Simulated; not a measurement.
# AlGa2: further runs on a relaxed guess

The task, for AlGa2: see whether it has a gap, which orbitals make up the states near it and how charge is shared, tighten the relaxation, compute its phonons and get its elastic tensor.

Computed with an electronic-structure code (DFT PBE, scalar-relativistic, plane waves, PAW, unless a step's input says otherwise).

1 further run of the same task is left out (set aside as unsound or not needed).

## 1. The structure to begin with

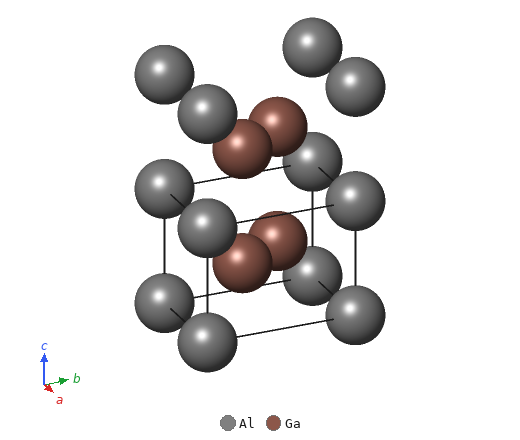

Start, viewed slightly off an axis; aluminium grey, gallium brown. 1×1×2 cells are drawn. Atoms on the faces are drawn again on the opposite ones.

As a file:

```cif
data_structure
_symmetry_space_group_name_H-M 'P 1'
_symmetry_Int_Tables_number 1
_cell_length_a 4.7677
_cell_length_b 4.7677
_cell_length_c 2.7742
_cell_angle_alpha 90.000
_cell_angle_beta 90.000
_cell_angle_gamma 120.000
_cell_volume 54.61
loop_
_atom_site_label
_atom_site_type_symbol
_atom_site_fract_x
_atom_site_fract_y
_atom_site_fract_z
_atom_site_occupancy
Al1 Al 0.00000 0.00000 0.00000 1
Ga1 Ga 0.33333 0.66667 0.50000 1
Ga2 Ga 0.66667 0.33333 0.50000 1
```

It is the end of an earlier relaxation with the same method, from a database cell with other species swapped in; it is a trial structure. At a tolerance of 0.05 Å it has space group P6/mmm (No. 191); it has 18.20 Å³/atom, an uncorrected energy of +0.08 eV/atom over the elements.

## 2. Static run: bands, density of states and charges

Contents of input.yaml:

```yaml
crystal:
  lattice:
    - [4.7676944777, 0.0, 0.0]
    - [-2.3838472388, 4.1289445352, 0.0]
    - [0.0, 0.0, 2.7741811777]
  atoms:
    - { symbol: Al, position: [0.0, 0.0, 0.0] }
    - { symbol: Ga, position: [0.3333333333, 0.6666666667, 0.5] }
    - { symbol: Ga, position: [0.6666666667, 0.3333333333, 0.5] }
basis:
  ecutwfc: 420
kpoints:
  mp_grid: { grid: [12, 12, 16] }
  band_path:
    path:
      - [[0.0, 0.0, 0.0], [0.5, 0.0, 0.0], [0.33333333, 0.33333333, 0.0], [0.0, 0.0, 0.0], [0.0, 0.0, 0.5], [0.5, 0.0, 0.5], [0.33333333, 0.33333333, 0.5], [0.0, 0.0, 0.5]]
      - [[0.5, 0.0, 0.5], [0.5, 0.0, 0.0]]
      - [[0.33333333, 0.33333333, 0.5], [0.33333333, 0.33333333, 0.0]]
    npoints: 14
hamiltonian:
  xc: pbe
scf:
  occupations: { method: gaussian, width: 0.1 }
  n_extra_bands: 7
output:
  forces: true
  stress: true
  eigenvalues: true
  populations: true
  dos: { projected: true, de: 0.02, nscf_kmesh: { grid: [15, 15, 20] } }
  bader: true
  write_density: true
  write_potential: true
  elf: true
  volumetric_format: npy
```

On the command line:

```sh
$ dft run input.yaml --threads 1 --pin off --max-ram 2048MiB --backend cpu --events-out ev --progress --plain --runs-dir out
```

What it wrote:

```text
Warning: RAYON_NUM_THREADS=1 ignored (pool sized by the plan → 1); use --threads N
scf.n_extra_bands = 7 over 15 filled bands (N_el = 29.0): the run solves 22 bands
Engine: dft, aarch64-unknown-linux-gnu
Pseudopotentials: kind: paw
Pseudopotential: Al, paw, valence charge 3, recommended cutoff 420 eV (normal), Al.paw
Pseudopotential: Ga, paw, valence charge 13, recommended cutoff 420 eV (normal), Ga.paw
Functional definition: PBE
  parameter kappa = 0.804
  parameter beta = 0.06672455060314922
  exchange = pbe_x(kappa = kappa, mu = beta*pi^2/3)
  correlation = pbe_c(beta = beta)
Crystal: 3 atoms, lattice volume = 54.611 Å³
Basis set: ecut = 420 eV, 1047 PW (Γ), exchange–correlation on 64×64×40 points (8 copies of the dense FFT grid, shifted against one another)
Bands: 22, of which v1, the nominal top of the filled ones, is band 15 counted from 1 (14 counted from 0)
Symmetry: 24 space group operations
Space group: P6/mmm (ITA 191), of the structure as read, at distance tolerance 3.8e-5 Å
k-points: 171 of 2304
Non-local potential: Al, projectors of the file, l = 0: 2, l = 1: 2, l = 2: 1
Non-local potential: Ga, projectors of the file, l = 0: 2, l = 1: 2, l = 2: 3, l = 3: 1
PAW form: soft (Blöchl's): semilocal exchange-correlation on the pseudo side does not see the compensation charge
PAW one-centre angular grid: Al, 110 points (default); XC on 64 Gauss nodes
PAW one-centre angular grid: Ga, 590 points (default); XC on 64 Gauss nodes
Initial density: superposition of atomic densities (neutral atoms: chi_scale 0, normalization atom), corrected by the library's trained network
Initial wavefunctions: pseudopotential atomic-orbital guess
Functional: x = pbe(κ = 0.804, μ = 0.2195149727645171), c = pbe(β = 0.06672455060314922)
SCF iter   1: F=—  HF=-8103.296119 eV  |F-HF|=—  |Δ(HF+E_count)|=         —  Δρ=1.70e-3  dr2=1.66e-3  ethr=1.77e-3  ⟨swp⟩=5.4  Hψ=17337  notcnv=0  defer=13
preconditioner: auto → none  [metal: Δε(μ)=0.021 eV  Ē_g=16.942 eV  σ=0.100 eV  W_gap=0.12  n_scr=8 (ndim 8)  ℏωp=27.1 eV  f_vac=0.000  D(μ)=1.23/eV (n_scr^D=6)  sad-step TF]
SCF iter   2: F=—  HF=-8103.295349 eV  |F-HF|=—  |Δ(HF+E_count)|=   7.70e-4  Δρ=1.08e-3  dr2=5.86e-4  ethr=5.72e-6  ⟨swp⟩=2.0  Hψ=6867  notcnv=0  defer=28
SCF iter   3: F=—  HF=-8103.295208 eV  |F-HF|=—  |Δ(HF+E_count)|=   1.41e-4  Δρ=3.90e-4  dr2=7.27e-5  ethr=2.02e-6  ⟨swp⟩=2.0  Hψ=5153  notcnv=0  defer=28
SCF iter   4: F=—  HF=-8103.295207 eV  |F-HF|=—  |Δ(HF+E_count)|=   1.78e-6  Δρ=1.05e-4  dr2=9.01e-6  ethr=2.51e-7  ⟨swp⟩=2.0  Hψ=4166  notcnv=0  defer=28
SCF iter   5: F=—  HF=-8103.295203 eV  |F-HF|=—  |Δ(HF+E_count)|=   3.75e-6  Δρ=4.03e-5  dr2=6.14e-7  ethr=3.11e-8  ⟨swp⟩=2.0  Hψ=5835  notcnv=0  defer=28
SCF iter   6: F=-8103.295202 eV  HF=-8103.295203 eV  |F-HF|=1.38e-7  |Δ(HF+E_count)|=   2.44e-7  Δρ=1.60e-5  dr2=6.96e-8  ethr=3.45e-10  ⟨swp⟩=11.1  Hψ=29200  notcnv=0
SCF 1 converged in 6 iterations: F = -8103.295202 eV  dr2 = 6.96e-8
  Residual-converged pass: ⟨swp⟩=1.0  Hψ=4449  notcnv=0  max |occ|·‖R‖ = 7.0e-9 eV (tolerance 1.0e-8 eV)  dr2=6.96e-8  dr2_onsite=9.63e-8  max |Δocc| = 4.6e-10
NSCF: frozen V_eff on 129 k-points
NSCF: frozen V_eff on 297 k-points
SCF converged after 6 iterations
Free energy (F): -8103.295202 eV
Harris-Foulkes:  -8103.295203 eV  (|F-HF|=1.38e-7)
Internal energy: -8103.289016 eV  (E = F + TS)
E sigma→0 (E₀):  -8103.292109 eV
Entropy (-TS):   -0.006186 eV (-2.062 meV/atom)
Fermi energy:    9.159427 eV
--- Per-component energies (eV) ---
  E_band       = -71.087548
  E_kinetic    = 251.126834
  E_local      = -4086.410761  (includes V_loc(G=0)·N_el)
  E_nonlocal   = 855.268902
  E_hartree    = 1934.714811
  E_xc         = -178.149199
  E_vxc        = -144.858838  (∫ρ·V_xc dr)
  E_paw        = -4438.727196  (= ΣΔE_a)
  E_vpaw       = -815.665562  (= ΣTr[D̂ρ^β])
  E_aug_tail   = -0.000184  (compensation charges beyond the density's cutoff)
  E_ewald      = -2441.112223
  E_smearing   = -0.006186  (= −TS)
  E_closure    = 0.000000  (closes the sum)
  Σ components = -8103.295202   (vs F -8103.295202, Δ=0.00e0)
--- Forces (eV/Å), atoms counted from 1 ---
  atom   1  Al    -0.00000000     0.00000000     0.00000000
  atom   2  Ga    -0.00000000     0.00000000     0.00000000
  atom   3  Ga     0.00000000    -0.00000000    -0.00000000
  max |Σ_I F_I| component: 2.31e-18 eV/Å
--- Stress (GPa, compression-positive) ---
       -0.001785       0.000000       0.000000
        0.000000      -0.001785       0.000000
        0.000000       0.000000      -0.010255
  P = ⅓ Tr σ = -0.0046 GPa (-0.046 kbar)
--- Band table (eV; the first three rows and the last of 171) ---
  k-point 0: bands = ["-5.9464", "-5.8113", "-5.7407", "-5.7407", "-5.6630", "-5.6630", "-5.6227", "-5.6227", "-5.5376", "-5.5376", "-1.9594", "5.9684", "6.7692", "7.1964", "7.1964", "7.6025", "7.6025", "16.4736", "18.6871", "21.7644", "21.7644", "23.0689"]
  k-point 1: bands = ["-5.9341", "-5.7960", "-5.7400", "-5.7400", "-5.6620", "-5.6620", "-5.6301", "-5.6301", "-5.5428", "-5.5428", "-1.8829", "6.0370", "6.8402", "7.2764", "7.2764", "7.6755", "7.6755", "15.1081", "20.0304", "21.6631", "21.6631", "22.0594"]
  k-point 2: bands = ["-5.8994", "-5.7524", "-5.7383", "-5.7383", "-5.6593", "-5.6593", "-5.6508", "-5.6508", "-5.5573", "-5.5573", "-1.6528", "6.2443", "7.0529", "7.5142", "7.5142", "7.8945", "7.8945", "13.1100", "20.0682", "20.5706", "20.9513", "20.9513"]
  k-point 170: bands = ["-5.8538", "-5.8389", "-5.7536", "-5.7536", "-5.7181", "-5.7181", "-5.6512", "-5.4918", "-5.4653", "-5.4653", "5.0924", "5.0924", "5.7424", "6.5030", "6.5030", "7.2851", "13.2759", "14.4839", "14.4839", "14.5323", "14.5323", "17.8312"]
--- Löwdin populations: 3 sites ---
  site symbol       q [e]
     0     Al      2.6936
     1     Ga     13.1104
     2     Ga     13.1104
  spilling = 0.002953 (of n_electrons = 29.000000)
--- Bader charges: 3 sites ---
  site symbol  charge [e]  shift [e]
     0     Al      0.3410     0.0000
     1     Ga     -0.1705     0.0000
     2     Ga     -0.1705     0.0000
  estimated error of the sums over rays = 1.6e-4 e
```

Wall time 38 s (1 thread of Arm Neoverse V2, shared host); peak memory 0.47 GiB.

Per atom:

```
atom  Löwdin electrons  Bader charge (e)  Bader volume (Å³)
 Al1              2.69             +0.34               16.9
 Ga2             13.11             -0.17               18.9
 Ga3             13.11             -0.17               18.9
```

From bands.tsv, the levels nearest the Fermi level at the path's corners, in eV from the Fermi level:

```tsv
point	band 11	band 12	band 13	band 14	band 15	band 16	band 17	band 18
Γ	-11.12	-3.19	-2.39	-1.96	-1.96	-1.56	-1.56	7.31
M	-9.10	-8.65	-4.52	-4.10	3.94	4.00	4.44	5.13
K	-8.37	-8.37	-7.56	0.70	0.70	1.02	8.00	8.00
Γ	-11.12	-3.19	-2.39	-1.96	-1.96	-1.56	-1.56	7.31
A	-6.69	-5.45	1.36	1.38	1.63	1.63	1.69	2.96
L	-4.78	-4.40	-3.40	-2.89	-0.19	-0.19	0.49	2.07
H	-4.07	-4.07	-3.42	-2.66	-2.66	-1.87	4.12	5.32
A	-6.69	-5.45	1.36	1.38	1.63	1.63	1.69	2.96
L	-4.78	-4.40	-3.40	-2.89	-0.19	-0.19	0.49	2.07
M	-9.10	-8.65	-4.52	-4.10	3.94	4.00	4.44	5.13
H	-4.07	-4.07	-3.42	-2.66	-2.66	-1.87	4.12	5.32
K	-8.37	-8.37	-7.56	0.70	0.70	1.02	8.00	8.00
```

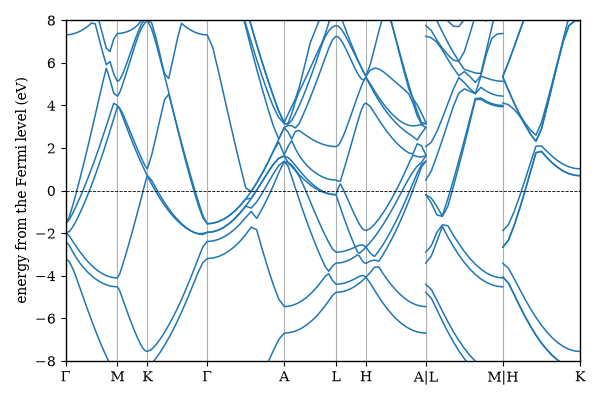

Bands along the path. Deeper bands lie below the window drawn.

States per cell in windows of 1 eV, from dos.tsv and pdos.tsv (zero at the Fermi level):

```csv
from,to,total,Al 3s,Al 3p,Ga 4s,Ga 4p
-8,-7,0.68,0.05,0.12,0.24,0.27
-7,-6,0.80,0.07,0.14,0.28,0.30
-6,-5,0.83,0.09,0.14,0.28,0.32
-5,-4,0.95,0.13,0.15,0.29,0.37
-4,-3,0.98,0.12,0.19,0.25,0.41
-3,-2,1.05,0.12,0.21,0.23,0.47
-2,-1,1.15,0.14,0.23,0.23,0.53
-1,0,1.23,0.16,0.24,0.21,0.58
0,1,1.33,0.18,0.25,0.18,0.68
1,2,1.30,0.14,0.30,0.18,0.62
2,3,1.46,0.11,0.48,0.18,0.60
```

The solved bands begin to run out at 3.2 eV, so nothing above is shown.

Below -8 eV lie 21 or so more states.

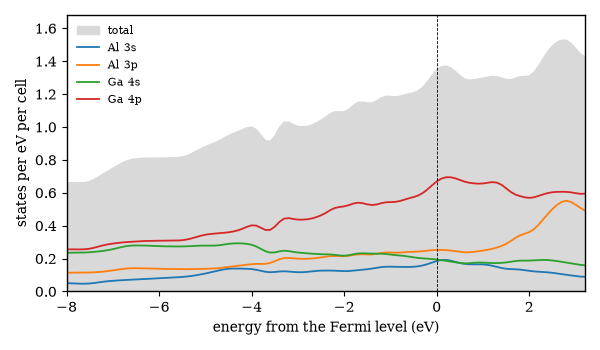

Total and projected density of states, smoothed over about 0.40 eV.

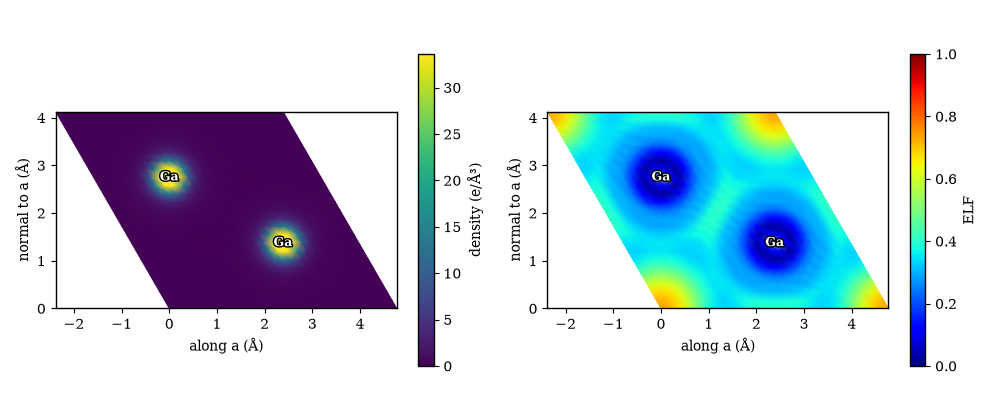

Density (left) and ELF (right) in a lattice plane of the grid's cell (edges 4.77 and 4.77 Å, at 0.500 of the third edge), which holds Ga. Only atoms in the plane are labelled; the density scale stops at 33.62 e/Å³. Both are smooth fields of the valence electrons: close to the nuclei they are not physical.

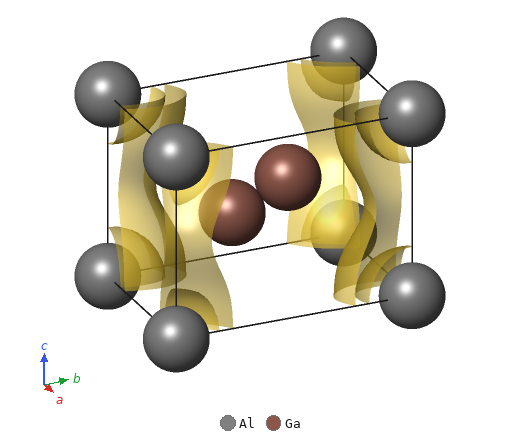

Surface of ELF = 0.52, drawn in one cell.

Maxima of ELF outside the ion cores: 0.77 on the Al–Al line, 1.0 Å from Al; 0.58 in the shell around Al, 1.0 Å from Al.

## 3. Tight relaxation for the response runs, on the response runs' mesh and smearing

Contents of input.yaml:

```yaml
crystal:
  lattice:
    - [4.7676944777, 0.0, 0.0]
    - [-2.3838472388, 4.1289445352, 0.0]
    - [0.0, 0.0, 2.7741811777]
  atoms:
    - { symbol: Al, position: [0.0, 0.0, 0.0] }
    - { symbol: Ga, position: [0.3333333333, 0.6666666667, 0.5] }
    - { symbol: Ga, position: [0.6666666667, 0.3333333333, 0.5] }
basis:
  ecutwfc: 420
kpoints:
  mp_grid: { grid: [12, 12, 16] }
hamiltonian:
  xc: pbe
scf:
  occupations: { method: fermi_dirac, width: 0.15 }
output:
  forces: true
  stress: true
  eigenvalues: true
relax:
  adjacent_minimum: "off"
  f_tol: 0.001
  max_steps: 60
  cell: { stress_tol: 0.01 }
```

On the command line:

```sh
$ dft run input.yaml --threads 1 --pin off --max-ram 2048MiB --backend cpu --events-out ev --progress --plain --runs-dir out
```

What it wrote (excerpt; [...] marks lines left out):

```text
Warning: RAYON_NUM_THREADS=1 ignored (pool sized by the plan → 1); use --threads N
[...]
Pseudopotentials: kind: paw
Pseudopotential: Al, paw, valence charge 3, recommended cutoff 420 eV (normal), Al.paw
Pseudopotential: Ga, paw, valence charge 13, recommended cutoff 420 eV (normal), Ga.paw
Functional definition: PBE
[...]
Crystal: 3 atoms, lattice volume = 54.611 Å³
[...]
  cell:  # Å, volume = 54.6719 Å³
    - [4.7639278994454335, -2.8844778607061822e-11, -1.0208150313953015e-30]
    - [-2.3819639496977363, 4.125682582731606, 1.4543075753971808e-19]
    - [-2.3469536493848373e-33, 9.771293045616021e-20, 2.7816535578107326]
  atoms:
    - { symbol: Al, position: [-7.029135296715858e-35, -7.774101137229885e-35, 1.9284268252122866e-36] }
    - { symbol: Ga, position: [0.3333333333333333, 0.6666666666666667, 0.5000000000000001] }
    - { symbol: Ga, position: [0.6666666666666667, 0.3333333333333334, 0.5000000000000001] }
```

Run time: 42 s. Hardware: 1 thread of Arm Neoverse V2, shared host; peak memory 0.43 GiB.

Relaxation path:

```csv
step,energy from step 1 (eV/cell),largest force component (eV/Å),pressure (GPa),volume (Å³)
1,0.0000,0.0000,0.07,54.61
2,0.0000,0.0000,0.00,54.68
3,-0.0001,0.0000,-0.01,54.68
4,-0.0001,0.0000,0.00,54.67
5,-0.0001,0.0000,0.00,54.67
```

Step 1 is the start. Step 5 repeats the geometry before it on a plane-wave basis chosen anew for that cell, so its energy need not be comparable with the rows above.

|  | before | after | change |
| --- | --- | --- | --- |
| a (Å) | 4.768 | 4.764 | -0.1 % |
| b (Å) | 4.768 | 4.764 | -0.1 % |
| c (Å) | 2.774 | 2.782 | +0.3 % |
| volume (Å³/atom) | 18.20 | 18.22 | +0.1 % |
| shortest distance (Å) | 2.753 | 2.750 | -0.1 % |
| space group (0.01 Å) | P6/mmm | P6/mmm | same |

Forces and stress were held to the start's 24 operations: a distortion of lower symmetry was not tested.

## 4. Force constants and dispersion

Contents of input.yaml:

```yaml
crystal:
  lattice:
    - [4.7639278994, 0.0, 0.0]
    - [-2.3819639497, 4.1256825827, 0.0]
    - [0.0, 0.0, 2.7816535578]
  atoms:
    - { symbol: Al, position: [0.0, 0.0, 0.0] }
    - { symbol: Ga, position: [0.3333333333, 0.6666666667, 0.5] }
    - { symbol: Ga, position: [0.6666666667, 0.3333333333, 0.5] }
basis:
  ecutwfc: 420
kpoints:
  mp_grid: { grid: [12, 12, 16] }
hamiltonian:
  xc: pbe
scf:
  occupations: { method: fermi_dirac, width: 0.15 }
output:
  eigenvalues: true
phonons:
  method: dfpt
  eigenvectors: true
  qmesh: [2, 2, 4]
  temperatures: { t_max: 1000, t_step: 100 }
  qpath:
    path:
      - [[0.0, 0.0, 0.0], [0.5, 0.0, 0.0], [0.33333333, 0.33333333, 0.0], [0.0, 0.0, 0.0], [0.0, 0.0, 0.5], [0.5, 0.0, 0.5], [0.33333333, 0.33333333, 0.5], [0.0, 0.0, 0.5]]
      - [[0.5, 0.0, 0.5], [0.5, 0.0, 0.0]]
      - [[0.33333333, 0.33333333, 0.5], [0.33333333, 0.33333333, 0.0]]
    npoints: 8
```

On the command line:

```sh
$ dft run input.yaml --threads 1 --pin off --max-ram 2048MiB --backend cpu --events-out ev --progress --plain --runs-dir out
```

What it wrote:

```text
Warning: RAYON_NUM_THREADS=1 ignored (pool sized by the plan → 1); use --threads N
Engine: dft, aarch64-unknown-linux-gnu
Pseudopotentials: kind: paw
Pseudopotential: Al, paw, valence charge 3, recommended cutoff 420 eV (normal), Al.paw
Pseudopotential: Ga, paw, valence charge 13, recommended cutoff 420 eV (normal), Ga.paw
Functional definition: PBE
  parameter kappa = 0.804
  parameter beta = 0.06672455060314922
  exchange = pbe_x(kappa = kappa, mu = beta*pi^2/3)
  correlation = pbe_c(beta = beta)
Crystal: 3 atoms, lattice volume = 54.672 Å³
Basis set: ecut = 420 eV, 1047 PW (Γ), exchange–correlation on 64×64×40 points (8 copies of the dense FFT grid, shifted against one another)
Bands: 19, of which v1, the nominal top of the filled ones, is band 15 counted from 1 (14 counted from 0)
Symmetry: 24 space group operations
k-points: 171 of 2304
Non-local potential: Al, projectors of the file, l = 0: 2, l = 1: 2, l = 2: 1
Non-local potential: Ga, projectors of the file, l = 0: 2, l = 1: 2, l = 2: 3, l = 3: 1
PAW form: soft (Blöchl's): semilocal exchange-correlation on the pseudo side does not see the compensation charge
PAW one-centre angular grid: Al, 110 points (default); XC on 64 Gauss nodes
PAW one-centre angular grid: Ga, 590 points (default); XC on 64 Gauss nodes
Initial density: superposition of atomic densities (neutral atoms: chi_scale 0, normalization atom), corrected by the library's trained network
Initial wavefunctions: pseudopotential atomic-orbital guess
Functional: x = pbe(κ = 0.804, μ = 0.2195149727645171), c = pbe(β = 0.06672455060314922)
SCF iter   1: F=—  HF=-8103.340978 eV  |F-HF|=—  |Δ(HF+E_count)|=         —  Δρ=1.70e-3  dr2=1.59e-3  ethr=1.77e-3  ⟨swp⟩=5.2  Hψ=14860  notcnv=0
preconditioner: auto → none  [metal: Δε(μ)=0.024 eV  Ē_g=15.120 eV  σ=0.150 eV  W_gap=0.04  n_scr=8 (ndim 8)  ℏωp=27.0 eV  f_vac=0.000  D(μ)=1.30/eV (n_scr^D=6)  sad-step TF]
SCF iter   2: F=—  HF=-8103.340134 eV  |F-HF|=—  |Δ(HF+E_count)|=   8.44e-4  Δρ=1.05e-3  dr2=5.72e-4  ethr=5.47e-6  ⟨swp⟩=2.0  Hψ=6382  notcnv=0
SCF iter   3: F=—  HF=-8103.340008 eV  |F-HF|=—  |Δ(HF+E_count)|=   1.26e-4  Δρ=3.94e-4  dr2=7.37e-5  ethr=1.97e-6  ⟨swp⟩=2.0  Hψ=4974  notcnv=0
SCF iter   4: F=—  HF=-8103.340014 eV  |F-HF|=—  |Δ(HF+E_count)|=   6.70e-6  Δρ=1.02e-4  dr2=7.02e-6  ethr=2.54e-7  ⟨swp⟩=2.0  Hψ=4027  notcnv=0
SCF iter   5: F=—  HF=-8103.340012 eV  |F-HF|=—  |Δ(HF+E_count)|=   2.78e-6  Δρ=3.62e-5  dr2=5.13e-7  ethr=2.42e-8  ⟨swp⟩=2.0  Hψ=5750  notcnv=0
SCF iter   6: F=—  HF=-8103.340011 eV  |F-HF|=—  |Δ(HF+E_count)|=   8.54e-7  Δρ=1.59e-5  dr2=6.78e-8  ethr=1.77e-9  ⟨swp⟩=2.0  Hψ=5745  notcnv=0
SCF iter   7: F=—  HF=-8103.340011 eV  |F-HF|=—  |Δ(HF+E_count)|=   3.84e-8  Δρ=7.31e-6  dr2=1.49e-8  ethr=2.34e-10  ⟨swp⟩=2.0  Hψ=4959  notcnv=0
SCF iter   8: F=—  HF=-8103.340011 eV  |F-HF|=—  |Δ(HF+E_count)|=   9.93e-9  Δρ=1.51e-6  dr2=6.36e-10  ethr=5.15e-11  ⟨swp⟩=2.0  Hψ=5034  notcnv=0
SCF iter   9: F=—  HF=-8103.340011 eV  |F-HF|=—  |Δ(HF+E_count)|=  4.29e-10  Δρ=2.24e-7  dr2=1.27e-11  ethr=2.19e-12  ⟨swp⟩=2.0  Hψ=5662  notcnv=0
SCF iter  10: F=-8103.340011 eV  HF=-8103.340011 eV  |F-HF|=0.00e0  |Δ(HF+E_count)|=  9.09e-12  Δρ=1.01e-8  dr2=5.54e-14  ethr=1.00e-12  ⟨swp⟩=4.9  Hψ=13655  notcnv=0
SCF 1 converged in 10 iterations: F = -8103.340011 eV  dr2 = 5.54e-14
phonons: the bands overlap, so this run is a metal and interpolates without the dipole-dipole term. If the crystal is really an insulator or semiconductor, its LO-TO splitting is missing
NSCF: frozen V_eff on 171 k-points
WARN: eigensolver did not converge in 4 slots of this pass, the one above among them; of largest residual over every band (k=2): 1 band(s) unlocked (lowest unlocked band 18, counted from 0; max residual 8.65e-5 eV among the unlocked bands, 8.65e-5 eV over every band); of lowest unlocked band (k=2): band 18
NSCF: frozen V_eff on 387 k-points
DFPT response loops at q = (0, 0, 0) (fractional): preconditioner auto → Kerker (q_TF=auto, 2.455 Å⁻¹) (partly filled bands, converged f_vac=0.000); β = 1.00, the filter's whole step (`scf.mixing.beta` (0.50) is not read by the response loops under this deck's `scf.mixing.preconditioner`; to damp them name `kerker` or `kerker_dos`, under which they read `scf.mixing.beta`, and type it under 1.00, their step now; both keys bind the ground state too); Broyden in place of MSR1
NSCF: frozen V_eff on 1376 k-points
DFPT response loops at q = (0, 0, 0.25) (fractional): mixed as the last ones told, above
phonons.qmesh, q = [0.0000, 0.0000, 0.2500]: its response loops start from zero, take more passes and end by a threshold: the memory limit or budget leaves too little room for the subspace of the ground state's own states beside the solves, or none could be made (phonons.method)
NSCF: frozen V_eff on 774 k-points
DFPT response loops at q = (0, 0, -0.5) (fractional): mixed as the last ones told, above
NSCF: frozen V_eff on 774 k-points
DFPT response loops at q = (0, -0.5, 0) (fractional): mixed as the last ones told, above
```

Wall time 13 min (1 thread of Arm Neoverse V2, shared host).

It was stopped at the time limit.

(Part 1 of 3 ends here.)
